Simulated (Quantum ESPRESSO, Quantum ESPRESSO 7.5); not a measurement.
# 1T-PtTe2, layer by layer

Aim: screening, gap and ionisation potential of 1T-PtTe2 against the number of layers.

Main program and level: Quantum ESPRESSO 7.5; plane-wave DFT, PBE, GBRV ultrasoft pseudopotentials (geometry by pw.x at PBE-D3(BJ), GBRV ultrasoft).

## 1. Set-up

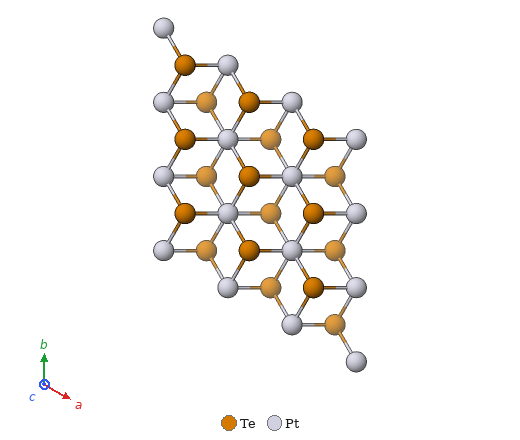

The cell as given, from above (tellurium orange, platinum light grey). 3×3×1 cells are drawn. Some periodic images of atoms are drawn too.

The cell holds 3 atoms: 2 Te and 1 Pt. Its edges and angles: a = 4.020 Å, b = 4.020 Å, c = 19.448 Å, α = 90.0°, β = 90.0°, γ = 120.0°. It derives from PtTe2. Vacuum lies along c.

As a file:

```cif
data_structure
_symmetry_space_group_name_H-M 'P 1'
_symmetry_Int_Tables_number 1
_cell_length_a 4.0200
_cell_length_b 4.0200
_cell_length_c 19.4483
_cell_angle_alpha 90.000
_cell_angle_beta 90.000
_cell_angle_gamma 120.000
_cell_volume 272.19
loop_
_atom_site_label
_atom_site_type_symbol
_atom_site_fract_x
_atom_site_fract_y
_atom_site_fract_z
_atom_site_occupancy
Te1 Te 0.66667 0.33333 0.43706 1
Pt2 Pt 0.00000 0.00000 0.50000 1
Te3 Te 0.33333 0.66667 0.56294 1
```

## 2. Variable-cell relaxation, 1 layer

Cell and atoms are relaxed with a D3(BJ) correction; only the in-plane cell moves (cell_dofree = 2Dxy), and the cutoff is raised for the stress.

File n1.relax.in:

```
&control
  prefix = 'n1.relax'
  outdir = './out'
  pseudo_dir = './pseudo'
  nstep = 50
  forc_conv_thr = 0.0004
  calculation = 'vc-relax'
  etot_conv_thr = 1e-06
/
&system
  ibrav = 0
  nat = 3
  ntyp = 2
  ecutwfc = 50
  ecutrho = 250
  vdw_corr = 'grimme-d3'
  dftd3_version = 4
  occupations = 'smearing'
  smearing = 'fd'
  degauss = 0.004
/
&electrons
  conv_thr = 1e-09
  mixing_beta = 0.4
  electron_maxstep = 120
  mixing_mode = 'plain'
/
&ions
/
&cell
  cell_dofree = '2Dxy'
  press_conv_thr = 0.3
/
ATOMIC_SPECIES
  Te  127.6000  te_pbe_v1.uspp.F.UPF
  Pt  195.0840  pt_pbe_v1.4.uspp.F.UPF
CELL_PARAMETERS angstrom
  4.02000000000000 0.00000000000000 0.00000000000000
  -2.01000000000000 3.48142212321344 0.00000000000000
  0.00000000000000 0.00000000000000 19.44832677557552
ATOMIC_POSITIONS crystal
  Te  0.666666666667 0.333333333333 0.437055593424
  Pt  0.000000000000 0.000000000000 0.500000000000
  Te  0.333333333333 0.666666666667 0.562944406576
K_POINTS automatic
  6 6 1 0 0 0
```

Started as:

```
$ OMP_NUM_THREADS=1 mpirun -n 4 pw.x -nk 2 -in n1.relax.in > n1.relax.out
```

The log of the run:

```text
Program PWSCF v.7.5 starts
[citation notice left out]

     Parallel version (MPI & OpenMP), running on       4 processor cores
     Number of MPI processes:                 4
     Threads/MPI process:                     1

     MPI processes distributed on     1 nodes
[...]
Current dimensions of program PWSCF are:
     Max number of different atomic species (ntypx) = 10
     Max number of k-points (npk) =  40000
     Max angular momentum in pseudopotentials (lmaxx) =  4
     Message from routine setup:
     using ibrav=0 with symmetry is DISCOURAGED, use correct ibrav instead

     K-points division:     npool     =       2
     R & G space division:  proc/nbgrp/npool/nimage =       2
     Subspace diagonalization in iterative solution of the eigenvalue problem:
     a serial algorithm will be used

     Parallelization info
     --------------------
     sticks:   dense  smooth     PW     G-vecs:    dense   smooth      PW
     Min         501     402    117                61273    43844    6869
     Max         502     403    118                61282    43849    6870
     Sum        1003     805    235               122555    87693   13739

     Using Slab Decomposition

     bravais-lattice index     =            0
     lattice parameter (alat)  =       7.5967  a.u.
     unit-cell volume          =    1836.7988 (a.u.)^3
     number of atoms/cell      =            3
     number of atomic types    =            2
     number of electrons       =        28.00
     number of Kohn-Sham states=           18
     kinetic-energy cutoff     =      50.0000  Ry
     charge density cutoff     =     250.0000  Ry
     scf convergence threshold =      1.0E-09
     mixing beta               =       0.4000
     number of iterations used =            8  plain     mixing
     energy convergence thresh.=      1.0E-06
     force convergence thresh. =      4.0E-04
     press convergence thresh. =      3.0E-01
     Exchange-correlation=  SLA  PW   PBX  PBC
                           (   1   4   3   4   0   0   0)
     nstep                     =           50

     celldm(1)=   7.596699  celldm(2)=   0.000000  celldm(3)=   0.000000
     celldm(4)=   0.000000  celldm(5)=   0.000000  celldm(6)=   0.000000

     crystal axes: (cart. coord. in units of alat)
               a(1) = (   1.000000   0.000000   0.000000 )
               a(2) = (  -0.500000   0.866025   0.000000 )
               a(3) = (   0.000000   0.000000   4.837892 )

     reciprocal axes: (cart. coord. in units 2 pi/alat)
               b(1) = (  1.000000  0.577350 -0.000000 )
               b(2) = (  0.000000  1.154701  0.000000 )
               b(3) = (  0.000000 -0.000000  0.206702 )

     PseudoPot. # 1 for Te read from file:
     ./pseudo/te_pbe_v1.uspp.F.UPF
     Pseudo is Ultrasoft + core correction, Zval =  6.0
     Generated by new atomic code, or converted to UPF format
     Using radial grid of  891 points,  5 beta functions with:
                l(1) =   0
                l(2) =   0
                l(3) =   1
                l(4) =   1
                l(5) =   2
     Q(r) pseudized with  6 coefficients,  rinner =    1.800   1.800   1.800
                                                       1.800   1.800

     PseudoPot. # 2 for Pt read from file:
     ./pseudo/pt_pbe_v1.4.uspp.F.UPF
     Pseudo is Ultrasoft + core correction, Zval = 16.0
     Generated by new atomic code, or converted to UPF format
     Using radial grid of  985 points,  6 beta functions with:
                l(1) =   0
                l(2) =   0
                l(3) =   1
                l(4) =   1
                l(5) =   2
                l(6) =   2
     Q(r) pseudized with  8 coefficients,  rinner =    1.300   1.300   1.300
                                                       1.300   1.300

     atomic species   valence    mass     pseudopotential
     Te                6.00   127.60000     Te( 1.00)
     Pt               16.00   195.08400     Pt( 1.00)

     12 Sym. Ops., with inversion, found

   Cartesian axes

     site n.     atom                  positions (alat units)
         1        Te     tau(   1) = (   0.5000000   0.2886751   2.1144279  )
         2        Pt     tau(   2) = (   0.0000000   0.0000000   2.4189461  )
         3        Te     tau(   3) = (  -0.0000000   0.5773503   2.7234644  )

     --------------------------------------------
     DFT-D3 Dispersion Correction (3-body terms):
     --------------------------------------------
       Reference C6 values for interpolation:

         atom   Coordination number   C6
         Te         0.000           851.07
         Te         0.981           850.20
         Te         1.964           837.16
         Pt         0.000           782.29
         Pt         1.919           692.72
         Pt         6.667           673.75

       Values used:

         atom   Coordination number  R0_AB[au]  C6      C8
         Te         4.370            3.676    837.16  84978.05
         Pt         5.869            3.168    673.75  70061.90
         Te         4.370            3.676    837.16  84978.05

         Molecular C6 ( Ry / a.u.^6 ) =      7018.13

     number of k points=     7  Fermi-Dirac smearing, width (Ry)=  0.0040
                       cart. coord. in units 2pi/alat
        k(    1) = (   0.0000000   0.0000000   0.0000000), wk =   0.0555556
        k(    2) = (   0.0000000   0.1924501   0.0000000), wk =   0.3333333
        k(    3) = (   0.0000000   0.3849002   0.0000000), wk =   0.3333333
        k(    4) = (   0.0000000  -0.5773503   0.0000000), wk =   0.1666667
        k(    5) = (   0.1666667   0.2886751   0.0000000), wk =   0.3333333
        k(    6) = (   0.1666667   0.4811252   0.0000000), wk =   0.6666667
        k(    7) = (   0.3333333   0.5773503   0.0000000), wk =   0.1111111

     Dense  grid:   122555 G-vectors     FFT dimensions: (  40,  40, 192)

     Smooth grid:    87693 G-vectors     FFT dimensions: (  36,  36, 180)

     Estimated max dynamical RAM per process >     148.27 MB

     Estimated total dynamical RAM >     563.14 MB

     Initial potential from superposition of free atoms

     starting charge      27.4996, renormalised to      28.0000

     negative rho (up, down):  1.832E-01 0.000E+00
     Starting wfcs are   20 randomized atomic wfcs

     total cpu time spent up to now is        1.1 secs

     per-process dynamical memory:    58.0 Mb

     Self-consistent Calculation

     iteration #  1     ecut=    50.00 Ry     beta= 0.40
     Davidson diagonalization with overlap
     ethr =  1.00E-02,  avg # of iterations =  5.3

[...]
number of bfgs steps    =   2

     enthalpy           old  =    -263.8250222685 Ry
     enthalpy           new  =    -263.8329910506 Ry

     CASE: enthalpy          _new < enthalpy          _old

     new trust radius        =       0.0828167349 bohr
     new conv_thr            =       0.0000000007 Ry

     new unit-cell volume =   1876.44072 a.u.^3 (   278.05983 Ang^3 )
     density =      2.68904 g/cm^3

CELL_PARAMETERS (angstrom)
   4.063148420  -0.000000000   0.000000000
  -2.031574210   3.518789751   0.000000000
   0.000000000   0.000000000  19.448326776

ATOMIC_POSITIONS (crystal)
Te               0.6666666667        0.3333333333        0.4301417264
Pt              -0.0000000000       -0.0000000000        0.5000000000
Te               0.3333333333        0.6666666667        0.5698582736

[...]
NEW-OLD atomic charge density approx. for the potential
     New effective cutoffs (rho, wfc):  249.20   49.91

     negative rho (up, down):  1.728E-01 0.000E+00

     total cpu time spent up to now is       40.4 secs

     per-process dynamical memory:    64.7 Mb

[...]
!    total energy              =    -263.83557748 Ry
[...]
Total force =     0.008167     Total SCF correction =     0.000005
[...]
number of bfgs steps    =   3
[...]
new trust radius        =       0.0185611900 bohr
[...]
!    total energy              =    -263.83583155 Ry
[...]
Total force =     0.003311     Total SCF correction =     0.000020
[...]
number of bfgs steps    =   4
[...]
new trust radius        =       0.0204173090 bohr
[...]
!    total energy              =    -263.83617161 Ry
[...]
Total force =     0.000630     Total SCF correction =     0.000003
[...]
number of bfgs steps    =   5
[...]
new trust radius        =       0.0306259636 bohr
[...]
!    total energy              =    -263.83664138 Ry
[...]
Total force =     0.003987     Total SCF correction =     0.000006
[...]
number of bfgs steps    =   6
[...]
new trust radius        =       0.0459389453 bohr
[...]
!    total energy              =    -263.83712097 Ry
[...]
Total force =     0.005623     Total SCF correction =     0.000000
[...]
number of bfgs steps    =   7
[...]
new trust radius        =       0.0526904271 bohr
[...]
!    total energy              =    -263.83738455 Ry
[...]
Total force =     0.003876     Total SCF correction =     0.000009
[...]
number of bfgs steps    =   8
[...]
new trust radius        =       0.0050120025 bohr
[...]
!    total energy              =    -263.83741279 Ry
[...]
Total force =     0.001644     Total SCF correction =     0.000004
[...]
number of bfgs steps    =   9
[...]
new trust radius        =       0.0057748783 bohr
[...]
!    total energy              =    -263.83741913 Ry
[...]
Total force =     0.000036     Total SCF correction =     0.000008
[...]
number of bfgs steps    =  10
[...]
new trust radius        =       0.0006081152 bohr
[...]
!    total energy              =    -263.83741917 Ry
[...]
Total force =     0.000001     Total SCF correction =     0.000003
[...]
Self-consistent Calculation

     iteration #  1     ecut=    50.00 Ry     beta= 0.40
     Davidson diagonalization with overlap
     c_bands:  2 eigenvalues not converged
     c_bands:  2 eigenvalues not converged
     c_bands:  1 eigenvalues not converged
     ethr =  1.00E-06,  avg # of iterations = 18.6

     negative rho (up, down):  1.726E-01 0.000E+00

     total cpu time spent up to now is      146.5 secs

     total energy              =    -263.05928040 Ry
     estimated scf accuracy    <       1.97475877 Ry

[...]
iteration # 14     ecut=    50.00 Ry     beta= 0.40
[...]
negative rho (up, down):  1.728E-01 0.000E+00

[...]
End of self-consistent calculation

          k = 0.0000 0.0000 0.0000 ( 10901 PWs)   bands (ev):

   -53.6174 -53.6174 -53.5804 -13.3868 -11.4779  -5.6594  -5.5798  -5.5798
    -3.8566  -3.8566  -2.4930  -1.2764  -0.5223  -0.5223   1.7966   1.7966
     3.1833   3.5080

          k = 0.0000 0.1939 0.0000 ( 10841 PWs)   bands (ev):

   -53.6185 -53.6176 -53.5802 -13.0931 -11.4598  -5.6454  -5.4460  -5.4043
    -4.1720  -3.9569  -2.9800  -1.2761  -0.9047  -0.8086   0.4253   1.4950
     3.7344   4.0104

          k = 0.0000 0.3877 0.0000 ( 10827 PWs)   bands (ev):

   -53.6208 -53.6182 -53.5798 -12.3465 -11.4578  -5.9547  -5.2467  -5.2127
    -4.6013  -3.8717  -3.3702  -2.4746  -1.7624  -1.5469   0.6372   1.4352
     2.8374   4.6182

          k =-0.0000-0.5816 0.0000 ( 10750 PWs)   bands (ev):

   -53.6220 -53.6185 -53.5796 -11.7125 -11.6030  -6.7214  -5.2176  -4.6774
    -4.5562  -3.4458  -3.3887  -3.1167  -2.5514  -2.2321   1.1087   1.4892
     2.5616   4.3825

          k = 0.1679 0.2908 0.0000 ( 10845 PWs)   bands (ev):

   -53.6200 -53.6183 -53.5799 -12.5678 -11.4460  -5.5924  -5.4219  -5.1111
    -4.4870  -4.3456  -3.3637  -1.8830  -1.8777  -0.9154   0.4331   0.7791
     4.2017   4.4447

          k = 0.1679 0.4846 0.0000 ( 10774 PWs)   bands (ev):

   -53.6214 -53.6191 -53.5796 -11.8354 -11.4875  -6.2991  -5.4111  -4.9145
    -4.3561  -4.2195  -3.3947  -3.0680  -2.3828  -1.7095   0.4390   1.0646
     3.4570   5.0775

[...]
the Fermi energy is    -0.1135 ev

!    total energy              =    -263.83739614 Ry
     estimated scf accuracy    <          1.2E-12 Ry
     smearing contrib. (-TS)   =      -0.00000490 Ry
     internal energy E=F+TS    =    -263.83739125 Ry

     The total energy is F=E-TS. E is the sum of the following terms:
     one-electron contribution =    -874.97132597 Ry
     hartree contribution      =     441.04662717 Ry
     xc contribution           =     -85.76953198 Ry
     ewald contribution        =     255.93169041 Ry
     DFT-D3 Dispersion         =      -0.07485088 Ry

     convergence has been achieved in  14 iterations

     negative rho (up, down):  1.728E-01 0.000E+00

     Forces acting on atoms (cartesian axes, Ry/au):

     atom    1 type  1   force =     0.00000000   -0.00000000   -0.00000118
     atom    2 type  2   force =    -0.00000000   -0.00000000    0.00000000
     atom    3 type  1   force =    -0.00000000   -0.00000000    0.00000118

     Total force =     0.000002     Total SCF correction =     0.000001
     SCF correction compared to forces is large: reduce conv_thr to get better values

     Computing stress (Cartesian axis) and pressure

     negative rho (up, down):  1.728E-01 0.000E+00
          total   stress  (Ry/bohr**3)                   (kbar)     P=       -0.05
  -0.00000006  -0.00000000   0.00000000           -0.01       -0.00        0.00
  -0.00000000  -0.00000006   0.00000000           -0.00       -0.01        0.00
   0.00000000   0.00000000  -0.00000098            0.00        0.00       -0.14

[...]
=------------------------------------------------------------------------------=
   JOB DONE.
=------------------------------------------------------------------------------=
```

Run time: 2.7 min. Hardware: 4 MPI ranks of Arm Neoverse V1, shared host; peak memory 0.71 GiB.

Relaxation path:

```
step  energy less that of the first step (eV)  largest force (eV/Å)  volume (Å³)
   1                                   0.0000                2.0971       272.19
   2                                  -0.1805                1.3780       274.66
   3                                  -0.2889                0.6908       276.82
   4                                  -0.3241                0.1485       278.06
   5                                  -0.3275                0.0602       277.68
   6                                  -0.3322                0.0115       276.65
   7                                  -0.3386                0.0725       274.69
   8                                  -0.3451                0.1022       271.77
   9                                  -0.3487                0.0705       268.44
  10                                  -0.3491                0.0299       268.12
  11                                  -0.3491                0.0007       268.21
  12                                  -0.3492                0.0000       268.25
  13                                  -0.3488                0.0000       268.25
```

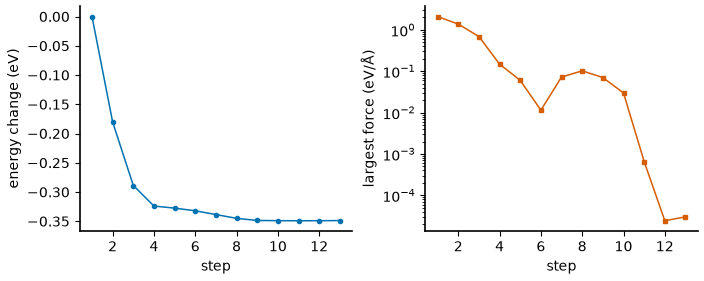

Energy and largest force along the relaxation.

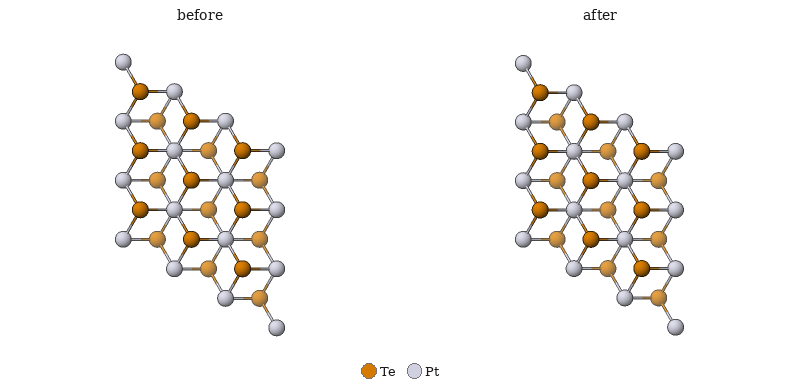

The structure before and after the relaxation, drawn at the same scale.

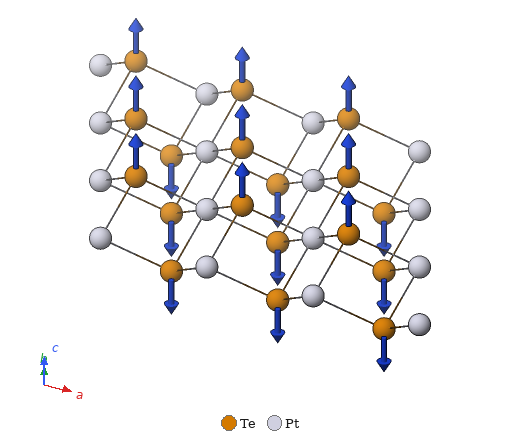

Displacements in the relaxation, exaggerated, measured against the changing cell; the longest in the cell stands for 0.19 Å. 3×3×1 cells are drawn. Some periodic images of atoms are drawn too.

```
cell as run  before  after  change
      a (Å)   4.020  3.991  -0.7 %
      b (Å)   4.020  3.991  -0.7 %
```

The atoms that moved most (Å, along periodic axes as changes of fractional coordinates times the final cell, across vacuum about the mean position):

```
atom     dx     dy      dz  length
 Te1  0.000  0.000  -0.187   0.187
 Te3  0.000  0.000   0.187   0.187
```

Final coordinates:

```cif
data_structure
_symmetry_space_group_name_H-M 'P 1'
_symmetry_Int_Tables_number 1
_cell_length_a 3.9908
_cell_length_b 3.9908
_cell_length_c 19.4483
_cell_angle_alpha 90.000
_cell_angle_beta 90.000
_cell_angle_gamma 120.000
_cell_volume 268.25
loop_
_atom_site_label
_atom_site_type_symbol
_atom_site_fract_x
_atom_site_fract_y
_atom_site_fract_z
_atom_site_occupancy
Te1 Te 0.66667 0.33333 0.42743 1
Pt2 Pt 0.00000 0.00000 0.50000 1
Te3 Te 0.33333 0.66667 0.57257 1
```

 The last row is no step: it is a fresh SCF in the final cell with a new plane-wave basis, +0 meV from the row before.

Numbers from this step:

```
free energy  : -3589.6906 eV
Fermi energy : -0.1135 eV
```

[end of part 1 of 7]

[Logs are printed without paths, hosts, clocks, repeated set-up lines and the standing remarks that a program may print on its own settings, such as how far it seeks lower states.]

[Hosts, paths, dates, database ids (printed as entryN), source tags and the programs' standing remarks are cut or masked in the printed files.]

[Maps of the electrostatic potential energy from the unnamed code leave out the sawtooth potential of an applied field or a dipole correction, so their vacuum need not be flat; planar profiles and work functions include it.]
